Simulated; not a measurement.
**Geometry relaxation of MgPd**

- system: MgPd (2 atoms in the cell)
- method: DFT, PBE, PAW with the program's default frozen-core files, scalar-relativistic, no spin polarisation

The structure was built on a prototype by a generator; it need not be a known phase. It belongs to a series of runs on one base structure; here: bulk cell relaxed. Figures and captions count atoms from 1; the log counts them from 0 in places.

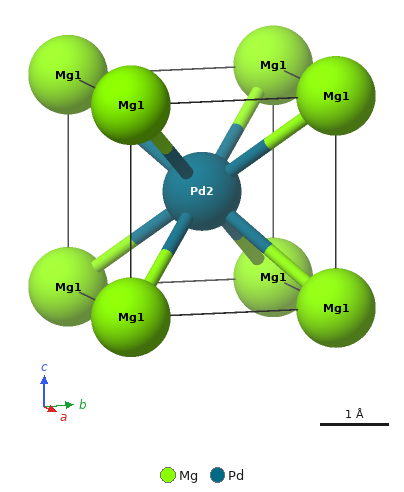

Figure 1. The input geometry (ball-and-stick view of the cell of the calculation, seen slightly off an axis; atoms are numbered from 1 in the order of the input).

The input:
```yaml
crystal:
  lattice:
    - [3.16, 0.0, 0.0]
    - [0.0, 3.16, 0.0]
    - [0.0, 0.0, 3.16]
  atoms:
    - { symbol: Mg, position: [0.0, 0.0, 0.0] }
    - { symbol: Pd, position: [0.5, 0.5, 0.5] }
kpoints:
  mp_grid: { grid: [14, 14, 14] }
scf:
  occupations: { method: fermi_dirac, width: 0.1 }
hamiltonian:
  xc: pbe
  pseudopotentials: { kind: paw }
output:
  forces: true
  stress: true
relax:
  f_tol: 0.005
  max_steps: 40
  cell: {}
```

Hardware: 2 threads of Arm Neoverse V1, 24 GiB of memory available, shared host.

Command:
```bash
dft run input.yaml --threads 2 --pin off --max-ram 5120MiB --backend cpu --events-out ev --progress --plain --runs-dir out
```

The program's output:
```
Engine: dft, aarch64-unknown-linux-gnu
Pseudopotentials: kind: paw
Pseudopotential: Mg, paw, valence charge 10, recommended cutoff 420 eV (normal), Mg.paw
Pseudopotential: Pd, paw, valence charge 18, recommended cutoff 420 eV (normal), Pd.paw
Functional definition: PBE
  parameter kappa = 0.804
  parameter beta = 0.06672455060314922
  exchange = pbe_x(kappa = kappa, mu = beta*pi^2/3)
  correlation = pbe_c(beta = beta)
Crystal: 2 atoms, lattice volume = 31.554 Å³
Basis set: ecut = 420 eV, 619 PW (Γ), exchange–correlation on 48×48×48 points (8 copies of the dense FFT grid, shifted against one another)
Bands: 18, of which v1, the nominal top of the filled ones, is band 14 counted from 1 (13 counted from 0)
Symmetry: 48 space group operations
Space group: Pm-3m (ITA 221), of the structure as read, at distance tolerance 3.2e-5 Å
k-points: 120 of 2744
Non-local potential: Mg, projectors of the file, l = 0: 3, l = 1: 2, l = 2: 1
Non-local potential: Pd, projectors of the file, l = 0: 2, l = 1: 2, l = 2: 2, l = 3: 1
PAW form: soft (Blöchl's): semilocal exchange-correlation on the pseudo side does not see the compensation charge
PAW one-centre angular grid: Mg, 110 points (default); XC on 64 Gauss nodes
PAW one-centre angular grid: Pd, 590 points (default); XC on 64 Gauss nodes
Initial density: superposition of atomic densities (neutral atoms: chi_scale 0, normalization atom), corrected by the library's trained network
Initial wavefunctions: pseudopotential atomic-orbital guess
Functional: x = pbe(κ = 0.804, μ = 0.2195149727645171), c = pbe(β = 0.06672455060314922)
SCF iter   1: F=—  HF=-8898.105405 eV  |F-HF|=—  |Δ(HF+E_count)|=         —  Δρ=1.16e-3  dr2=3.04e-4  ethr=1.77e-3  ⟨swp⟩=5.0  Hψ=10161  notcnv=0
preconditioner: auto → none  [metal: Δε(μ)=0.002 eV  Ē_g=9.274 eV  σ=0.100 eV  W_gap=0.00  n_scr=6 (ndim 8)  ℏωp=22.9 eV  f_vac=0.000  D(μ)=0.74/eV (n_scr^D=6)  sad-step TF]
SCF iter   2: F=—  HF=-8898.105765 eV  |F-HF|=—  |Δ(HF+E_count)|=   3.60e-4  Δρ=6.37e-4  dr2=1.03e-4  ethr=1.09e-6  ⟨swp⟩=2.4  Hψ=4397  notcnv=0
SCF iter   3: F=—  HF=-8898.105766 eV  |F-HF|=—  |Δ(HF+E_count)|=   1.21e-6  Δρ=1.04e-4  dr2=1.73e-6  ethr=3.67e-7  ⟨swp⟩=2.5  Hψ=3158  notcnv=0
SCF iter   4: F=—  HF=-8898.105755 eV  |F-HF|=—  |Δ(HF+E_count)|=   1.05e-5  Δρ=2.11e-5  dr2=9.60e-8  ethr=6.17e-9  ⟨swp⟩=2.0  Hψ=3715  notcnv=0
iter 5 did not close the SCF: its close was put off for the readings that it lacked (scf_convergence_deferred on its scf_iter line)
SCF iter   5: F=-8898.105755 eV  HF=-8898.105755 eV  |F-HF|=9.46e-10  |Δ(HF+E_count)|=   6.50e-9  Δρ=3.91e-6  dr2=1.69e-9  ethr=3.43e-10  ⟨swp⟩=2.0  Hψ=3516  notcnv=0
SCF iter   6: F=-8898.105755 eV  HF=-8898.105755 eV  |F-HF|=1.75e-10  |Δ(HF+E_count)|=  2.04e-10  Δρ=8.77e-7  dr2=2.35e-10  ethr=6.02e-12  ⟨swp⟩=1.9  Hψ=6499  notcnv=0
SCF 1 converged in 6 iterations: F = -8898.105755 eV  dr2 = 2.35e-10
  greatest PAW one-centre occupation: 1.000 electrons in one spin orbital (limit 2), on the Mg atom at site 0 (counted from 0), in its partial waves of l = 0
relax step   1: F+E_penalty+E_count = -8898.10575535 eV  Δ(F+E_penalty+E_count) = +0.000e0 eV  max|allowed force component| = 2.538e-29 eV/Å  Δτ_max = 0.0000 Å  P = +2.517 GPa  Ω = 31.554 Å³  (6 SCF iters, dr2 threshold 1.00e-7 eV, accepted)
Crystal: 2 atoms, lattice volume = 32.533 Å³
Initial density: handed on by an earlier stage of this run
Initial wavefunctions: those handed on with the density
iter 1 solved again at ethr=8.27e-5 eV; its pass at ethr=3.10e-3 eV (dr2=2.32e-2 eV) is discarded
SCF iter   1: F=—  HF=-8898.116682 eV  |F-HF|=—  |Δ(HF+E_count)|=         —  Δρ=6.73e-3  dr2=2.34e-2  ethr=8.27e-5  ⟨swp⟩=1.0  Hψ=11605  notcnv=0
preconditioner: auto → none  [metal: Δε(μ)=0.006 eV  Ē_g=9.112 eV  σ=0.100 eV  W_gap=0.02  n_scr=6 (ndim 8)  ℏωp=22.6 eV  f_vac=0.000  D(μ)=0.78/eV (n_scr^D=6)]
SCF iter   2: F=—  HF=-8898.112073 eV  |F-HF|=—  |Δ(HF+E_count)|=   4.61e-3  Δρ=1.76e-3  dr2=1.56e-3  ethr=8.27e-5  ⟨swp⟩=1.8  Hψ=2424  notcnv=0
SCF iter   3: F=—  HF=-8898.111635 eV  |F-HF|=—  |Δ(HF+E_count)|=   4.38e-4  Δρ=4.45e-4  dr2=1.02e-4  ethr=5.58e-6  ⟨swp⟩=1.9  Hψ=2394  notcnv=0
SCF iter   4: F=—  HF=-8898.111593 eV  |F-HF|=—  |Δ(HF+E_count)|=   4.17e-5  Δρ=5.67e-5  dr2=3.54e-7  ethr=3.65e-7  ⟨swp⟩=2.0  Hψ=2695  notcnv=0
iter 5 did not close the SCF: its close was put off for the readings that it lacked (scf_convergence_deferred on its scf_iter line)
SCF iter   5: F=-8898.111594 eV  HF=-8898.111594 eV  |F-HF|=6.96e-9  |Δ(HF+E_count)|=   2.64e-7  Δρ=9.62e-6  dr2=1.01e-8  ethr=1.26e-9  ⟨swp⟩=2.1  Hψ=3788  notcnv=0
SCF iter   6: F=-8898.111594 eV  HF=-8898.111594 eV  |F-HF|=5.28e-11  |Δ(HF+E_count)|=   8.53e-9  Δρ=1.28e-6  dr2=2.50e-10  ethr=3.61e-11  ⟨swp⟩=1.9  Hψ=6977  notcnv=0
SCF 2 converged in 6 iterations: F = -8898.111594 eV  dr2 = 2.50e-10
relax step   2: F+E_penalty+E_count = -8898.11159364 eV  Δ(F+E_penalty+E_count) = -5.838e-3 eV  max|allowed force component| = 4.207e-30 eV/Å  Δτ_max = 0.0000 Å  P = -0.458 GPa  Ω = 32.533 Å³  energy of the carried Pulay correction = -1.939e-4 eV  (6 SCF iters, dr2 threshold 2.00e-7 eV, accepted)
Crystal: 2 atoms, lattice volume = 32.378 Å³
iter 1 solved again at ethr=1.85e-6 eV; its pass at ethr=3.10e-3 eV (dr2=5.19e-4 eV) is discarded
SCF iter   1: F=—  HF=-8898.111989 eV  |F-HF|=—  |Δ(HF+E_count)|=         —  Δρ=1.05e-3  dr2=5.63e-4  ethr=1.85e-6  ⟨swp⟩=1.0  Hψ=9725  notcnv=0
preconditioner: auto → none  [metal: Δε(μ)=0.004 eV  Ē_g=9.073 eV  σ=0.100 eV  W_gap=0.01  n_scr=6 (ndim 8)  ℏωp=22.6 eV  f_vac=0.000  D(μ)=0.77/eV (n_scr^D=6)]
SCF iter   2: F=—  HF=-8898.111883 eV  |F-HF|=—  |Δ(HF+E_count)|=   1.06e-4  Δρ=2.77e-4  dr2=4.02e-5  ethr=1.85e-6  ⟨swp⟩=1.9  Hψ=2449  notcnv=0
SCF iter   3: F=—  HF=-8898.111856 eV  |F-HF|=—  |Δ(HF+E_count)|=   2.64e-5  Δρ=6.71e-5  dr2=2.31e-6  ethr=1.44e-7  ⟨swp⟩=1.8  Hψ=2360  notcnv=0
iter 4 did not close the SCF: its close was put off for the readings that it lacked (scf_convergence_deferred on its scf_iter line)
SCF iter   4: F=-8898.111856 eV  HF=-8898.111856 eV  |F-HF|=2.79e-9  |Δ(HF+E_count)|=   5.06e-7  Δρ=8.62e-6  dr2=8.41e-9  ethr=8.25e-9  ⟨swp⟩=2.0  Hψ=2756  notcnv=0
iter 5 did not close the SCF: its close was put off for the readings that it lacked (scf_convergence_deferred on its scf_iter line)
SCF iter   5: F=-8898.111856 eV  HF=-8898.111856 eV  |F-HF|=1.31e-10  |Δ(HF+E_count)|=   5.25e-9  Δρ=1.47e-6  dr2=2.39e-10  ethr=3.00e-11  ⟨swp⟩=2.1  Hψ=3730  notcnv=0
SCF iter   6: F=-8898.111856 eV  HF=-8898.111856 eV  |F-HF|=0.00e0  |Δ(HF+E_count)|=  1.76e-10  Δρ=1.84e-7  dr2=4.80e-12  ethr=1.00e-12  ⟨swp⟩=1.0  Hψ=6257  notcnv=0
SCF 3 converged in 6 iterations: F = -8898.111856 eV  dr2 = 4.80e-12
relax step   3: F+E_penalty+E_count = -8898.11185562 eV  Δ(F+E_penalty+E_count) = -2.620e-4 eV  max|allowed force component| = 1.693e-29 eV/Å  Δτ_max = 0.0000 Å  P = -0.021 GPa  Ω = 32.378 Å³  energy of the carried Pulay correction = -1.637e-4 eV  (6 SCF iters, dr2 threshold 2.00e-7 eV, accepted)
Initial wavefunctions: pseudopotential atomic-orbital guess (no wavefunctions were taken with the density)
iter 1 solved again at ethr=6.62e-9 eV; its pass at ethr=3.10e-3 eV (dr2=1.85e-6 eV) is discarded
SCF iter   1: F=—  HF=-8898.111965 eV  |F-HF|=—  |Δ(HF+E_count)|=         —  Δρ=1.99e-4  dr2=3.45e-7  ethr=6.62e-9  ⟨swp⟩=3.8  Hψ=16231  notcnv=0
preconditioner: auto → none  [metal: Δε(μ)=0.000 eV  Ē_g=9.084 eV  σ=0.100 eV  W_gap=0.00  n_scr=6 (ndim 8)  ℏωp=22.6 eV  f_vac=0.000  D(μ)=0.77/eV (n_scr^D=6)]
SCF iter   2: F=—  HF=-8898.111988 eV  |F-HF|=—  |Δ(HF+E_count)|=   2.32e-5  Δρ=9.91e-5  dr2=8.39e-8  ethr=1.23e-9  ⟨swp⟩=2.6  Hψ=3455  notcnv=0
SCF iter   3: F=—  HF=-8898.112000 eV  |F-HF|=—  |Δ(HF+E_count)|=   1.21e-5  Δρ=1.14e-5  dr2=6.25e-9  ethr=3.00e-10  ⟨swp⟩=2.2  Hψ=2747  notcnv=0
SCF iter   4: F=—  HF=-8898.112000 eV  |F-HF|=—  |Δ(HF+E_count)|=   1.38e-7  Δρ=9.50e-7  dr2=5.07e-11  ethr=2.23e-11  ⟨swp⟩=2.1  Hψ=2934  notcnv=0
iter 5 did not close the SCF: its close was put off for the readings that it lacked (scf_convergence_deferred on its scf_iter line)
SCF iter   5: F=-8898.112000 eV  HF=-8898.112000 eV  |F-HF|=1.82e-12  |Δ(HF+E_count)|=  7.66e-10  Δρ=1.07e-7  dr2=1.69e-12  ethr=1.00e-12  ⟨swp⟩=1.0  Hψ=2174  notcnv=0
SCF iter   6: F=-8898.112000 eV  HF=-8898.112000 eV  |F-HF|=1.82e-12  |Δ(HF+E_count)|=    0.00e0  Δρ=2.89e-8  dr2=2.01e-13  ethr=1.00e-12  ⟨swp⟩=3.8  Hψ=8310  notcnv=0
SCF 4 converged in 6 iterations: F = -8898.112000 eV  dr2 = 2.01e-13
relax step   4: F+E_penalty+E_count = -8898.11200020 eV  Δ(F+E_penalty+E_count) = -1.446e-4 eV  max|allowed force component| = 8.250e-30 eV/Å  Δτ_max = 0.0000 Å  P = -0.028 GPa  Ω = 32.378 Å³  stress off target by 2.79e-2 GPa  SCF on the basis re-selected at this cell (its energy is not comparable with the rows above)  (6 SCF iters)
```

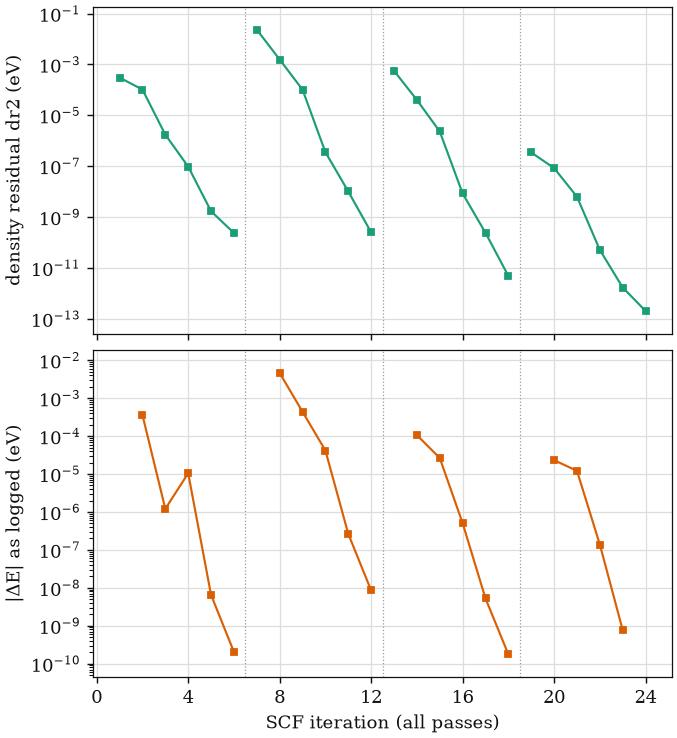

Figure 2. Convergence of the self-consistent field: density residual dr2 and size of the energy change against the SCF iteration. The dotted lines part the SCF passes of the relaxation: geometry steps, rejected trials and re-solves on a re-selected basis. The passes take 6, 6, 6 and 6 iterations.

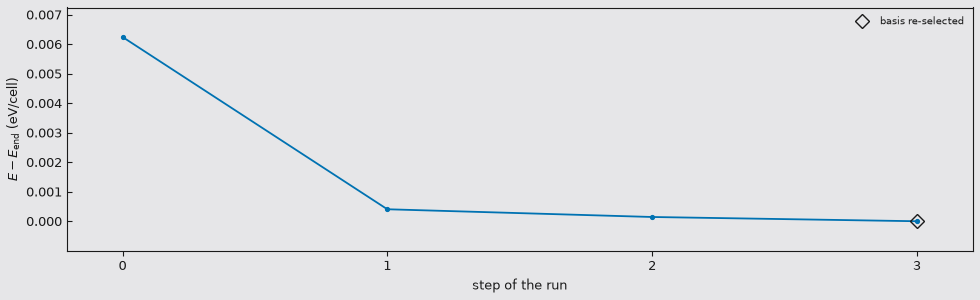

Figure 3. Progress of the relaxation, step by step (the first geometry is step 0 here and step 1 in the log).

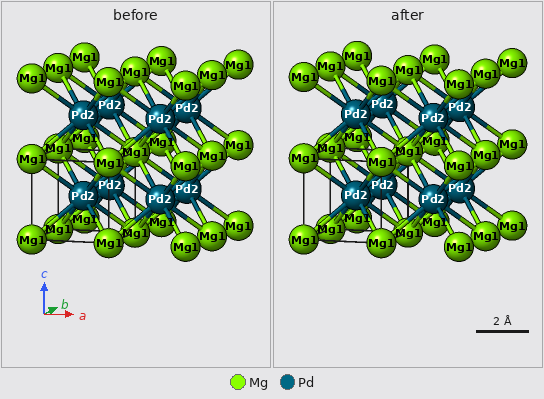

Figure 4. Before (left) and after (right) the relaxation, at one scale (ball-and-stick view of the cell of the calculation, repeated 2 × 2 × 2, seen slightly off an axis). The energy falls by 6.1 meV per cell of the calculation in 2 geometry steps. All forces vanish by symmetry, so only the cell relaxes. The pressure goes from 2.52 to −0.03 GPa. No atom moves by more than 0.005 Å relative to the cell. The drawn cell changes as follows: a = b = c 3.160 → 3.187 Å (+0.9 %); the volume changes by +2.6 %. Among the contacts that change: Mg1–Pd2 2.737 → 2.760 Å. The space group stays Pm-3m (No. 221). A last SCF at the same geometry on a re-selected plane-wave basis shifts the energy by −0.1 meV per cell of the calculation. (Atoms are counted from 1 in the order of the input.)

```
basis re-selected at this cell: Δ(F+E_penalty+E_count) = -1.446e-4 eV, ΔP = -0.007 GPa vs the last step (what re-selecting the basis moved, of the pressure what is left beyond the Pulay correction that the steps carried, after the strain that the cell walked since its last selection, with what the two solves' SCF thresholds leave and, on support functions, any second-order correction that the steps lacked; it is no measure of the basis error at this ecutwfc). This SCF's stress stands 2.79e-2 GPa from its target on what of the cell is left free (relax.cell.stress_tol is 5.00e-2 GPa) and its largest allowed force component is 8.25e-30 eV/Å (relax.f_tol is 5.00e-3 eV/Å): within both
SCF converged after 6 iterations
Free energy (F): -8898.112000 eV
Harris-Foulkes:  -8898.112000 eV  (|F-HF|=1.82e-12)
Internal energy: -8898.086680 eV  (E = F + TS)
E sigma→0 (E₀):  -8898.099340 eV
Entropy (-TS):   -0.025320 eV (-12.660 meV/atom)
Fermi energy:    13.264912 eV
--- Per-component energies (eV) ---
  E_band       = -536.280947
  E_kinetic    = 591.915702
  E_local      = -3549.703284  (includes V_loc(G=0)·N_el)
  E_nonlocal   = 312.085410
  E_hartree    = 1358.692354
  E_xc         = -198.660482
  E_vxc        = -250.305151  (∫ρ·V_xc dr)
  E_paw        = -4042.742632  (= ΣΔE_a)
  E_vpaw       = -357.658514  (= ΣTr[D̂ρ^β])
  E_aug_tail   = 0.000195  (compensation charges beyond the density's cutoff)
  E_ewald      = -3369.673944
  E_smearing   = -0.025320  (= −TS)
  E_closure    = -0.000000  (closes the sum)
  Σ components = -8898.112000   (vs F -8898.112000, Δ=0.00e0)
--- Forces (eV/Å), atoms counted from 1 ---
  atom   1  Mg     0.00000000    -0.00000000    -0.00000000
  atom   2  Pd     0.00000000    -0.00000000    -0.00000000
  max |Σ_I F_I| component: 1.72e-29 eV/Å
--- Stress (GPa, compression-positive) ---
       -0.027854      -0.000000       0.000000
        0.000000      -0.027854      -0.000000
        0.000000      -0.000000      -0.027854
  P = ⅓ Tr σ = -0.0279 GPa (-0.279 kbar)
--- Relaxed structure (3 steps of the walk, 3 accepted, 1 SCFs on fresh bases) ---
  F+E_penalty+E_count = -8898.11200020 eV   max|allowed force component| = 8.250e-30 eV/Å   (the final SCF, on the basis selected at the relaxed cell)
  cell:  # Å, volume = 32.3784 Å³
    - [3.18726842323865, -4.49383653690355e-34, 2.246918268451775e-34]
    - [-3.8518598887744713e-34, 3.18726842323865, 0.0]
    - [2.246918268451775e-34, 0.0, 3.18726842323865]
  atoms:
    - { symbol: Mg, position: [4.063143342589021e-34, 3.0473575069414244e-35, 4.063143342589105e-35] }
    - { symbol: Pd, position: [0.5, 0.5, 0.5] }
```

Trajectory as extended XYZ (Å, eV, eV/Å), 4 frames, from step=1 to step=4:
```
2
Lattice="3.1600 0.0000 0.0000 0.0000 3.1600 0.0000 0.0000 0.0000 3.1600" Properties=species:S:1:pos:R:3:forces:R:3 step=1 energy=-8898.10576 pressure_GPa=2.52
Mg    0.0000    0.0000    0.0000    0.0000   0.0000   0.0000
Pd    1.5800    1.5800    1.5800    0.0000   0.0000   0.0000
2
Lattice="3.1923 0.0000 0.0000 0.0000 3.1923 0.0000 0.0000 0.0000 3.1923" Properties=species:S:1:pos:R:3:forces:R:3 step=2 energy=-8898.11159 pressure_GPa=-0.46
Mg    0.0000    0.0000    0.0000    0.0000   0.0000   0.0000
Pd    1.5962    1.5962    1.5962    0.0000   0.0000   0.0000
2
Lattice="3.1873 0.0000 0.0000 0.0000 3.1873 0.0000 0.0000 0.0000 3.1873" Properties=species:S:1:pos:R:3:forces:R:3 step=3 energy=-8898.11186 pressure_GPa=-0.02
Mg    0.0000    0.0000    0.0000    0.0000   0.0000   0.0000
Pd    1.5936    1.5936    1.5936    0.0000   0.0000   0.0000
2
Lattice="3.1873 0.0000 0.0000 0.0000 3.1873 0.0000 0.0000 0.0000 3.1873" Properties=species:S:1:pos:R:3:forces:R:3 step=4 energy=-8898.11200 pressure_GPa=-0.03
Mg    0.0000    0.0000    0.0000    0.0000   0.0000   0.0000
Pd    1.5936    1.5936    1.5936    0.0000   0.0000   0.0000
```

Results in brief:

```csv
quantity,value
outcome,converged
space group (tolerance 0.01 Å),Pm-3m (221)
electrons treated,28
free energy,−8898.1120 eV
Fermi energy,13.265 eV
pressure,−0.03 GPa
final volume,32.38 Å³
largest force (length of the vector) at the end,under 0.001 eV/Å
final cell,"a = 3.187 Å, b = 3.187 Å, c = 3.187 Å, α = 90.00°, β = 90.00°, γ = 90.00°"
wall time,7.2 s (CPU time 13 s)
peak memory,0.35 GiB
```
